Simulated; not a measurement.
# The potential step between two gates: 2H-MoTe2 3 layers, 2H (AA')

Two oppositely charged gates put a neutral stack in a displacement field D. The voltage between them is D/ε₀ times an electrical distance, shorter than the real one because the stack screens.

**Method.** Plane waves with PAW datasets (the program's set soft_2), PBE-D3(BJ); isolated slab, charged sheets 6 Å from the outer atoms behind model barriers, atoms held. Voltages count from the uncharged case.

```tsv
run	D/ε₀ (V/nm)	step in an electron's potential, upper less lower gate (eV)
run 1	−3.619	−3.758
run 2	−1.810	−1.880
run 3	0.000	0.000
run 4	1.810	1.881
run 5	3.619	3.758
run 6	5.428	?
```

Q: Estimate the withheld value from the rows shown.

A least-squares line through the 5 rows shown has slope 1.0385 and intercept 0.0002; no row lies more than 0.001 eV off it. The size of the slope, 1.038 nm, is the electrical distance; the sheets are 2.933 nm apart, and screening reaches beyond the outer atoms. At 5.428 it gives 1.0385 × 5.428 + 0.0002 = 5.637 eV, beyond the rows fitted. Rounding and scatter of the rows alone allow about ±0.002 eV there.

The run itself gives 5.626 eV: a miss of −0.011 eV, or 0.2 % of the value. Screening stays linear to within 1 % over this range.

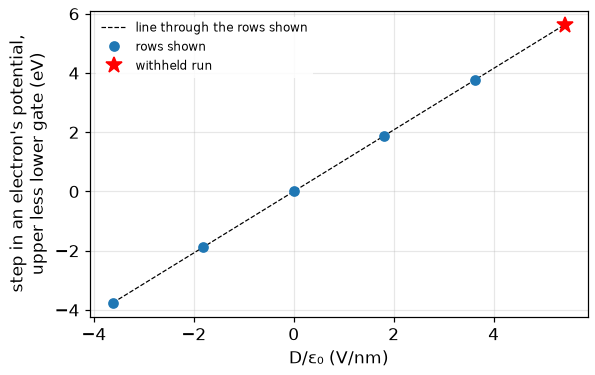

The fit and the withheld run.

Caveats: The gates are model sheets, not atoms. Spin-orbit coupling is left out, which changes the bands of elements this heavy.

Wall times in the study that this comes from, which may hold more runs than are used here (PBE-D3(BJ), Te2Mo, 9 atoms, cutoff 420 eV), all on 4 threads of Arm Neoverse V2, shared host:

| run | k-mesh | runs | wall time |
| --- | --- | --- | --- |
| cell relaxation | 12×12×1 | 1 | 4.6 min |
| SCF, bands and DOS | 24×24×1 | 3 | 3.9 to 4.4 min each |
| SCF and bands | 24×24×1 | 3 | 4.1 to 4.3 min each |

[Logs are printed without paths, hosts, clocks, repeated set-up lines and the standing remarks that a program may print on its own settings, such as how far it seeks lower states.]
